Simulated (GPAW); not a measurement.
# A B chain with a Cl atom on top of one atom: converging a transmission, part 3 of 4

How do the numerical settings move the conductance of a B chain with a Cl atom on top of one atom?

GPAW 26.7.0; GPAW LCAO, PAW setups; Landauer transmission from Green's functions with principal layers (ASE), zero bias.

So far, transmission at the Fermi level (one spin): step 2 (base settings) 0.708; step 10 (energies [-3, 3, 0.1] eV) 0.708; step 11 (energies [-3, 3, 0.025] eV) 0.708; step 12 (energies [-3, 3, 0.0125] eV) 0.708; step 14 (another cell) 0.537.

## (15) Varying the width of the vacuum box, box 6 Å

The cell differs from the one that the last finished run ended in (a 5.000 → 6.000 Å, b 5.000 → 6.000 Å).

Contents of run.py:

```python
import json
import numpy as np
from ase import Atoms
from ase.transport.calculators import TransportCalculator
from gpaw import GPAW, FermiDirac
from gpaw.lcao.tools import get_lcao_hamiltonian
from scipy.linalg import eigh

# The junction with lead layers at both ends, along the third cell vector
device = Atoms(
    ['B', 'B', 'B', 'B', 'B', 'B', 'B', 'Cl', 'B', 'B', 'B', 'B', 'B', 'B'],
    positions=[
        [3.00000, 3.00000, 0.77500],
        [3.00000, 3.00000, 2.32500],
        [3.00000, 3.00000, 3.87500],
        [3.00000, 3.00000, 5.42500],
        [3.00000, 3.00000, 6.97500],
        [3.00000, 3.00000, 8.52500],
        [3.00000, 3.00000, 10.07500],
        [4.54420, 3.00000, 10.07500],
        [3.00000, 3.00000, 11.62500],
        [3.00000, 3.00000, 13.17500],
        [3.00000, 3.00000, 14.72500],
        [3.00000, 3.00000, 16.27500],
        [3.00000, 3.00000, 17.82500],
        [3.00000, 3.00000, 19.37500]],
    cell=[[6.0, 0.0, 0.0], [0.0, 6.0, 0.0], [0.0, 0.0, 20.15]],
    pbc=True)

# One principal layer of the lead: the first 4 atoms of the device
lead = Atoms(
    ['B', 'B', 'B', 'B'],
    positions=[
        [3.00000, 3.00000, 0.77500],
        [3.00000, 3.00000, 2.32500],
        [3.00000, 3.00000, 3.87500],
        [3.00000, 3.00000, 5.42500]],
    cell=[[6.0, 0.0, 0.0], [0.0, 6.0, 0.0], [0.0, 0.0, 6.2]],
    pbc=True)

settings = dict(mode='lcao', basis='dzp', xc='LDA', h=0.2,
                occupations=FermiDirac(0.1), maxiter=250,
                mixer=dict(beta=0.1, nmaxold=8, weight=100.0),
                convergence=dict(density=0.0001))
energies = np.arange(-3, 3 + 1e-9, 0.075)
eta = 0.0001
n1, n2 = 1, 1
# k and -k transmit alike, so half of the mesh across the current serves
mesh = [(i, j) for i in range(n1) for j in range(n2) if (i, j) <= (-i % n1, -j % n2)]
weights = np.array([1 if (i, j) == (-i % n1, -j % n2) else 2 for i, j in mesh]) / (n1 * n2)

# [... helper functions left out ...]
fermi_lead = ground_state(lead, (1, 1, 18), 'lead.txt')
fermi_device = ground_state(device, (1, 1, 4), 'device.txt')
# [... loop over the mesh left out, but for ...]
        # Shift the lead onto the potential of the device's first layer
        shift = ((H[:, 0, 0] - H0[:, 0, 0]) / S0[0, 0]).real.mean()
# [...]
kT = 8.617333e-5 * 200
bias = [0.1, 0.2, 0.5, 1.0, 1.5, 2.0]
# [... integrals and printing left out ...]
```

The run is started by

```sh
OMP_NUM_THREADS=1 OPENBLAS_NUM_THREADS=1 python run.py
```

What it wrote:

```text
basis functions: device 182, principal layer 52
Fermi level: lead -3.9892 eV, device -3.5007 eV; lead shifted by 0.0341 eV
largest coupling past the next layer 9.54e-05 eV, largest misfit of the first layer 0.077 eV
  E-E_F (eV)   T (one spin)  [channel counts left out]
    -3.000    3.0963e-01
    -2.925    2.8360e-01
    -2.850    2.6332e-01
    -2.775    2.4694e-01
    -2.700    2.3331e-01
    -2.625    2.2206e-01
    -2.550    2.1350e-01
    -2.475    2.0797e-01
    -2.400    1.9989e-01
    -2.325    4.7720e-03
    -2.250    7.3779e-09
    -2.175    1.4323e-10
    -2.100    1.2672e-11
    -2.025    2.2128e-12
    -1.950    7.0134e-13
    -1.875    3.9582e-13
[...]
2.475    1.0546e+00
     2.550    1.0587e+00
     2.625    1.0625e+00
     2.700    1.0660e+00
     2.775    1.0693e+00
     2.850    1.0723e+00
     2.925    1.0751e+00
     3.000    1.0776e+00
conductance at 200 K: 0.68214 G0 a cell; thermopower -0.8218 uV/K
current from the zero-bias T(E) at 0.1 V: 5.2823 uA
current from the zero-bias T(E) at 0.2 V: 10.548 uA
current from the zero-bias T(E) at 0.5 V: 26.072 uA
current from the zero-bias T(E) at 1.0 V: 49.743 uA
current from the zero-bias T(E) at 1.5 V: 69.248 uA
current from the zero-bias T(E) at 2.0 V: 85.527 uA
```

Run time: 25 s. Hardware: 1 thread of Arm Neoverse V2, shared host; peak memory 0.41 GiB.

Numbers from this step:

```yaml
conductance: 0.6821 G₀
largest_misfit_of_the_first_principal_layer: 0.07680 eV
shift_that_aligns_the_lead: 0.03412 eV
transmission_at_the_fermi_level_one_spin: 0.6829
```

One spin. Transmission, zone mean against energy, zero at the Fermi level:

| energy (eV) | transmission, zone mean |
| --- | --- |
| -3.000 | 0.310 |
| -2.475 | 0.208 |
| -2.025 | 2.2e-12 |
| -1.500 | 0 |
| -0.975 | 2.0e-10 |
| -0.525 | 0.376 |
| 0.000 | 0.683 |
| 0.525 | 0.714 |
| 0.975 | 0.813 |
| 1.500 | 0.944 |
| 2.025 | 1.02 |
| 2.475 | 1.05 |
| 3.000 | 1.08 |

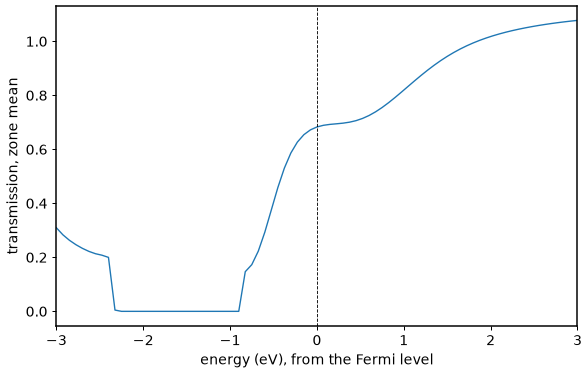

Transmission, zone mean against energy.

Not self-consistent under bias; the bias window is split evenly. The current through one cell, from the zero-bias transmission by bias:

| bias (V) | current through one cell, from the zero-bias transmission (μA) |
| --- | --- |
| 0.100 | 5.28 |
| 0.200 | 10.5 |
| 0.500 | 26.1 |
| 1.000 | 49.7 |
| 1.500 | 69.2 |
| 2.000 | 85.5 |

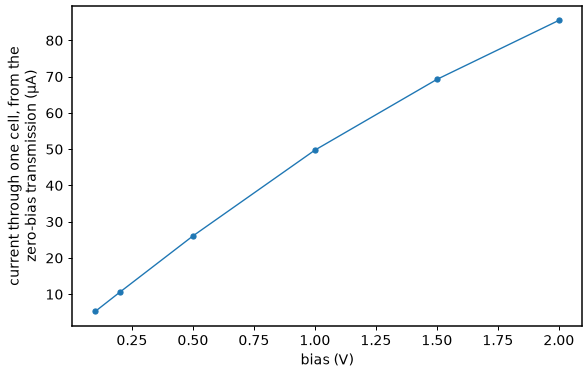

Current through one cell, from the zero-bias transmission, plotted against bias.

The conductance, 0.682 G₀, lies 3.5 % below that of the base run.

## (16) Width of the vacuum box, box 7.5 × 7.5 Å

The cell differs from the one that the last finished run ended in (a 6.000 → 7.500 Å, b 6.000 → 7.500 Å).

run.py, as its differences from that of step 15:

```diff
@@ -12,17 +12,17 @@
     positions=[
-        [3.00000, 3.00000, 0.77500],
-        [3.00000, 3.00000, 2.32500],
-        [3.00000, 3.00000, 3.87500],
-        [3.00000, 3.00000, 5.42500],
-        [3.00000, 3.00000, 6.97500],
-        [3.00000, 3.00000, 8.52500],
-        [3.00000, 3.00000, 10.07500],
-        [4.54420, 3.00000, 10.07500],
-        [3.00000, 3.00000, 11.62500],
-        [3.00000, 3.00000, 13.17500],
-        [3.00000, 3.00000, 14.72500],
-        [3.00000, 3.00000, 16.27500],
-        [3.00000, 3.00000, 17.82500],
-        [3.00000, 3.00000, 19.37500]],
-    cell=[[6.0, 0.0, 0.0], [0.0, 6.0, 0.0], [0.0, 0.0, 20.15]],
+        [3.75000, 3.75000, 0.77500],
+        [3.75000, 3.75000, 2.32500],
+        [3.75000, 3.75000, 3.87500],
+        [3.75000, 3.75000, 5.42500],
+        [3.75000, 3.75000, 6.97500],
+        [3.75000, 3.75000, 8.52500],
+        [3.75000, 3.75000, 10.07500],
+        [5.29420, 3.75000, 10.07500],
+        [3.75000, 3.75000, 11.62500],
+        [3.75000, 3.75000, 13.17500],
+        [3.75000, 3.75000, 14.72500],
+        [3.75000, 3.75000, 16.27500],
+        [3.75000, 3.75000, 17.82500],
+        [3.75000, 3.75000, 19.37500]],
+    cell=[[7.5, 0.0, 0.0], [0.0, 7.5, 0.0], [0.0, 0.0, 20.15]],
     pbc=True)
@@ -33,7 +33,7 @@
     positions=[
-        [3.00000, 3.00000, 0.77500],
-        [3.00000, 3.00000, 2.32500],
-        [3.00000, 3.00000, 3.87500],
-        [3.00000, 3.00000, 5.42500]],
-    cell=[[6.0, 0.0, 0.0], [0.0, 6.0, 0.0], [0.0, 0.0, 6.2]],
+        [3.75000, 3.75000, 0.77500],
+        [3.75000, 3.75000, 2.32500],
+        [3.75000, 3.75000, 3.87500],
+        [3.75000, 3.75000, 5.42500]],
+    cell=[[7.5, 0.0, 0.0], [0.0, 7.5, 0.0], [0.0, 0.0, 6.2]],
     pbc=True)
```

What it wrote:

```text
basis functions: device 182, principal layer 52
Fermi level: lead -4.7329 eV, device -4.3198 eV; lead shifted by 0.0306 eV
largest coupling past the next layer 9.53e-05 eV, largest misfit of the first layer 0.079 eV
  E-E_F (eV)   T (one spin)  [channel counts left out]
    -3.000    4.3694e-01
    -2.925    3.8331e-01
    -2.850    3.4060e-01
[...]
2.925    1.1253e+00
     3.000    1.1279e+00
conductance at 200 K: 0.71207 G0 a cell; thermopower -1.069 uV/K
current from the zero-bias T(E) at 0.1 V: 5.5138 uA
current from the zero-bias T(E) at 0.2 V: 11.01 uA
current from the zero-bias T(E) at 0.5 V: 27.194 uA
current from the zero-bias T(E) at 1.0 V: 51.8 uA
current from the zero-bias T(E) at 1.5 V: 72.108 uA
current from the zero-bias T(E) at 2.0 V: 89.28 uA
```

Wall time 24 s (1 thread); peak memory 0.52 GiB.

One spin. The transmission, zone mean by energy, zero at the Fermi level:

| energy (eV) | transmission, zone mean |
| --- | --- |
| -3.0000 | 0.437 |
| -2.7750 | 0.306 |
| -2.4750 | 0.215 |
| -2.2500 | 3.8e-8 |
| -2.0250 | 3.4e-12 |
| -1.7250 | 0 |
| -1.5000 | 0 |
| -1.2750 | 0 |
| -0.9750 | 2.3e-10 |
| -0.7500 | 0.172 |
| -0.5250 | 0.376 |
| -0.2250 | 0.645 |
| 0.0000 | 0.713 |
| 0.2250 | 0.732 |
| 0.5250 | 0.756 |
| 0.7500 | 0.798 |
| 0.9750 | 0.857 |
| 1.2750 | 0.938 |
| 1.5000 | 0.990 |
| 1.7250 | 1.03 |
| 2.0250 | 1.07 |
| 2.2500 | 1.09 |
| 2.4750 | 1.10 |
| 2.7750 | 1.12 |
| 3.0000 | 1.13 |

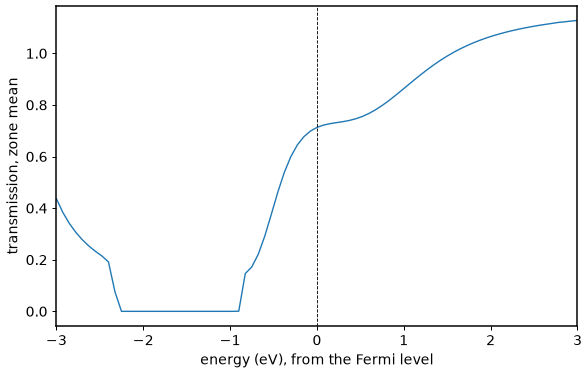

Transmission, zone mean against energy.

The conductance, 0.712 G₀, lies 0.7 % above that of the base run.

## (17) Varying the width of the vacuum box, box 11 × 11 Å

The cell differs from the one that the last finished run ended in (a 7.500 → 11.000 Å, b 7.500 → 11.000 Å).

run.py, as its differences from that of step 16:

```diff
@@ -12,17 +12,17 @@
     positions=[
-        [3.75000, 3.75000, 0.77500],
-        [3.75000, 3.75000, 2.32500],
-        [3.75000, 3.75000, 3.87500],
-        [3.75000, 3.75000, 5.42500],
-        [3.75000, 3.75000, 6.97500],
-        [3.75000, 3.75000, 8.52500],
-        [3.75000, 3.75000, 10.07500],
-        [5.29420, 3.75000, 10.07500],
-        [3.75000, 3.75000, 11.62500],
-        [3.75000, 3.75000, 13.17500],
-        [3.75000, 3.75000, 14.72500],
-        [3.75000, 3.75000, 16.27500],
-        [3.75000, 3.75000, 17.82500],
-        [3.75000, 3.75000, 19.37500]],
-    cell=[[7.5, 0.0, 0.0], [0.0, 7.5, 0.0], [0.0, 0.0, 20.15]],
+        [5.50000, 5.50000, 0.77500],
+        [5.50000, 5.50000, 2.32500],
+        [5.50000, 5.50000, 3.87500],
+        [5.50000, 5.50000, 5.42500],
+        [5.50000, 5.50000, 6.97500],
+        [5.50000, 5.50000, 8.52500],
+        [5.50000, 5.50000, 10.07500],
+        [7.04420, 5.50000, 10.07500],
+        [5.50000, 5.50000, 11.62500],
+        [5.50000, 5.50000, 13.17500],
+        [5.50000, 5.50000, 14.72500],
+        [5.50000, 5.50000, 16.27500],
+        [5.50000, 5.50000, 17.82500],
+        [5.50000, 5.50000, 19.37500]],
+    cell=[[11.0, 0.0, 0.0], [0.0, 11.0, 0.0], [0.0, 0.0, 20.15]],
     pbc=True)
@@ -33,7 +33,7 @@
     positions=[
-        [3.75000, 3.75000, 0.77500],
-        [3.75000, 3.75000, 2.32500],
-        [3.75000, 3.75000, 3.87500],
-        [3.75000, 3.75000, 5.42500]],
-    cell=[[7.5, 0.0, 0.0], [0.0, 7.5, 0.0], [0.0, 0.0, 6.2]],
+        [5.50000, 5.50000, 0.77500],
+        [5.50000, 5.50000, 2.32500],
+        [5.50000, 5.50000, 3.87500],
+        [5.50000, 5.50000, 5.42500]],
+    cell=[[11.0, 0.0, 0.0], [0.0, 11.0, 0.0], [0.0, 0.0, 6.2]],
     pbc=True)
```

What it wrote:

```text
basis functions: device 182, principal layer 52
Fermi level: lead -5.3561 eV, device -5.0187 eV; lead shifted by 0.0279 eV
largest coupling past the next layer 9.53e-05 eV, largest misfit of the first layer 0.081 eV
  E-E_F (eV)   T (one spin)  [channel counts left out]
    -3.000    4.5332e-01
    -2.925    3.9403e-01
    -2.850    3.4724e-01
[...]
2.925    1.1279e+00
     3.000    1.1307e+00
conductance at 200 K: 0.70388 G0 a cell; thermopower -1.089 uV/K
current from the zero-bias T(E) at 0.1 V: 5.4504 uA
current from the zero-bias T(E) at 0.2 V: 10.882 uA
current from the zero-bias T(E) at 0.5 V: 26.87 uA
current from the zero-bias T(E) at 1.0 V: 51.084 uA
current from the zero-bias T(E) at 1.5 V: 70.948 uA
current from the zero-bias T(E) at 2.0 V: 88.614 uA
```

It took 32 s on 1 thread; peak memory 0.92 GiB.

One spin. The transmission, zone mean by energy, zero at the Fermi level:

```csv
energy (eV),"transmission, zone mean"
-3.0000,0.453
-2.7750,0.310
-2.4750,0.212
-2.2500,4.9e-8
-2.0250,3.6e-12
-1.7250,0
-1.5000,0
-1.2750,0
-0.9750,2.6e-10
-0.7500,0.156
-0.5250,0.358
-0.2250,0.636
0.0000,0.705
0.2250,0.724
0.5250,0.750
0.7500,0.794
0.9750,0.854
1.2750,0.937
1.5000,0.989
1.7250,1.03
2.0250,1.07
2.2500,1.09
2.4750,1.11
2.7750,1.12
3.0000,1.13
```

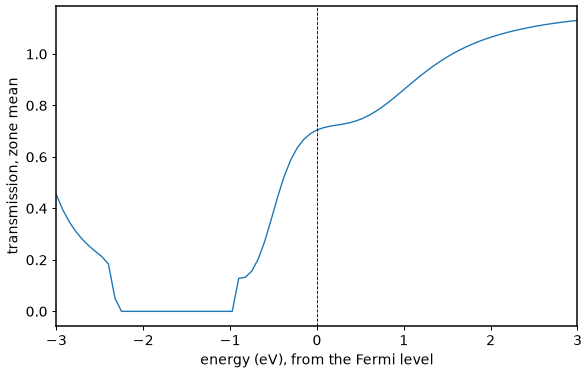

Transmission, zone mean against energy.

The conductance, 0.704 G₀, lies 0.5 % below that of the base run.

## (18) Varying the width of the vacuum box, box 13 × 13 Å

The cell differs from the one that the last finished run ended in (a 11.000 → 13.000 Å, b 11.000 → 13.000 Å).

run.py, as its differences from that of step 17:

```diff
@@ -12,17 +12,17 @@
     positions=[
-        [5.50000, 5.50000, 0.77500],
-        [5.50000, 5.50000, 2.32500],
-        [5.50000, 5.50000, 3.87500],
-        [5.50000, 5.50000, 5.42500],
-        [5.50000, 5.50000, 6.97500],
-        [5.50000, 5.50000, 8.52500],
-        [5.50000, 5.50000, 10.07500],
-        [7.04420, 5.50000, 10.07500],
-        [5.50000, 5.50000, 11.62500],
-        [5.50000, 5.50000, 13.17500],
-        [5.50000, 5.50000, 14.72500],
-        [5.50000, 5.50000, 16.27500],
-        [5.50000, 5.50000, 17.82500],
-        [5.50000, 5.50000, 19.37500]],
-    cell=[[11.0, 0.0, 0.0], [0.0, 11.0, 0.0], [0.0, 0.0, 20.15]],
+        [6.50000, 6.50000, 0.77500],
+        [6.50000, 6.50000, 2.32500],
+        [6.50000, 6.50000, 3.87500],
+        [6.50000, 6.50000, 5.42500],
+        [6.50000, 6.50000, 6.97500],
+        [6.50000, 6.50000, 8.52500],
+        [6.50000, 6.50000, 10.07500],
+        [8.04420, 6.50000, 10.07500],
+        [6.50000, 6.50000, 11.62500],
+        [6.50000, 6.50000, 13.17500],
+        [6.50000, 6.50000, 14.72500],
+        [6.50000, 6.50000, 16.27500],
+        [6.50000, 6.50000, 17.82500],
+        [6.50000, 6.50000, 19.37500]],
+    cell=[[13.0, 0.0, 0.0], [0.0, 13.0, 0.0], [0.0, 0.0, 20.15]],
     pbc=True)
@@ -33,7 +33,7 @@
     positions=[
-        [5.50000, 5.50000, 0.77500],
-        [5.50000, 5.50000, 2.32500],
-        [5.50000, 5.50000, 3.87500],
-        [5.50000, 5.50000, 5.42500]],
-    cell=[[11.0, 0.0, 0.0], [0.0, 11.0, 0.0], [0.0, 0.0, 6.2]],
+        [6.50000, 6.50000, 0.77500],
+        [6.50000, 6.50000, 2.32500],
+        [6.50000, 6.50000, 3.87500],
+        [6.50000, 6.50000, 5.42500]],
+    cell=[[13.0, 0.0, 0.0], [0.0, 13.0, 0.0], [0.0, 0.0, 6.2]],
     pbc=True)
```

What it wrote:

```text
basis functions: device 182, principal layer 52
Fermi level: lead -5.5098 eV, device -5.1910 eV; lead shifted by 0.0276 eV
largest coupling past the next layer 9.53e-05 eV, largest misfit of the first layer 0.082 eV
  E-E_F (eV)   T (one spin)  [channel counts left out]
    -3.000    4.5446e-01
    -2.925    3.9434e-01
    -2.850    3.4704e-01
[...]
2.925    1.1281e+00
     3.000    1.1309e+00
conductance at 200 K: 0.70254 G0 a cell; thermopower -1.08 uV/K
current from the zero-bias T(E) at 0.1 V: 5.44 uA
current from the zero-bias T(E) at 0.2 V: 10.862 uA
current from the zero-bias T(E) at 0.5 V: 26.818 uA
current from the zero-bias T(E) at 1.0 V: 50.97 uA
current from the zero-bias T(E) at 1.5 V: 70.754 uA
current from the zero-bias T(E) at 2.0 V: 88.408 uA
```

Elapsed: 33 s, on 1 thread; peak memory 1.1 GiB.

One spin. Transmission, zone mean against energy, zero at the Fermi level:

```csv
energy (eV),"transmission, zone mean"
-3.000,0.454
-2.475,0.212
-2.025,3.7e-12
-1.500,0
-0.975,2.7e-10
-0.525,0.356
0.000,0.703
0.525,0.748
0.975,0.854
1.500,0.988
2.025,1.07
2.475,1.11
3.000,1.13
```

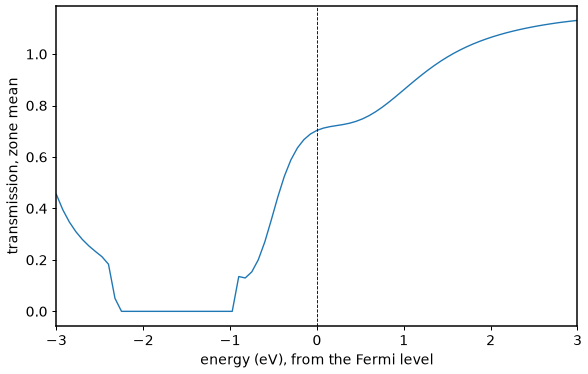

Transmission, zone mean against energy.

The conductance, 0.703 G₀, lies 0.7 % below that of the base run.

## (19) Convergence in the width of the vacuum box

The runs and the base run on one axis.

This step: convergence of the conductance (GPAW 26.7.0).

Conductance against width of the vacuum box:

```
width of the vacuum box (Å)  conductance (G₀)
                       5.00             0.536
                       6.00             0.682
                       7.50             0.712
                       9.00             0.707
                      11.00             0.704
                      13.00             0.703
```

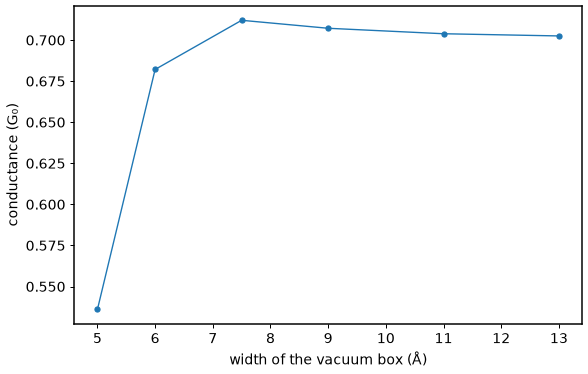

Conductance, plotted against width of the vacuum box.

[end of part 3 of 4]

[Logs are printed without paths, hosts, clocks, repeated set-up lines and the standing remarks that a program may print on its own settings, such as how far it seeks lower states.]

[Hosts, paths, dates, database ids (printed as entryN), source tags and the programs' standing remarks are cut or masked in the printed files.]
